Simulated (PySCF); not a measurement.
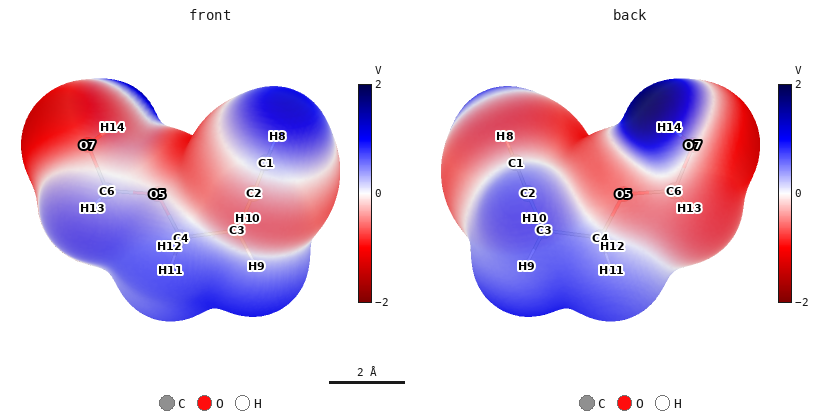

Figure. C5H7O2 (SMILES C#CCCO[CH]O) (doublet). The electrostatic potential painted on the density surface at 0.001 e/bohr³, seen from the front and from behind; the colour scale runs from red (negative) to blue (positive).

Geometry: GFN2-xTB.

Theory: UKS B3LYP, pcH-1 on C H O, non-relativistic, mean-field spin-orbit, GIAO in PySCF 2.14.0, density-fitted response routines.

```xyz
14

C     2.2603    1.6513    0.1518
C     1.8546    0.5602   -0.1232
C     1.3258   -0.7535   -0.4311
C    -0.0339   -0.9712    0.2381
O    -0.9699   -0.1140   -0.3677
C    -2.1875   -0.0041    0.2680
O    -2.9718    0.9965   -0.2287
H     2.6279    2.6059    0.3824
H     2.0228   -1.5188   -0.0808
H     1.2091   -0.8494   -1.5135
H    -0.3497   -2.0181    0.1117
H     0.0321   -0.7580    1.3146
H    -2.1988   -0.0670    1.3505
H    -2.6216    1.2398   -1.0943
```

Describe the electrostatic potential map.

The most negative region (about −1.3 V) lies over O7, the most positive (about +1.8 V) over H14. O7 is a likely acceptor of a hydrogen bond.

Time and hardware: the PySCF run behind this (14 atoms in its input) took 49 s on one thread of Arm Neoverse V1, with a peak memory of 0.87 GiB. The host was shared with other jobs.
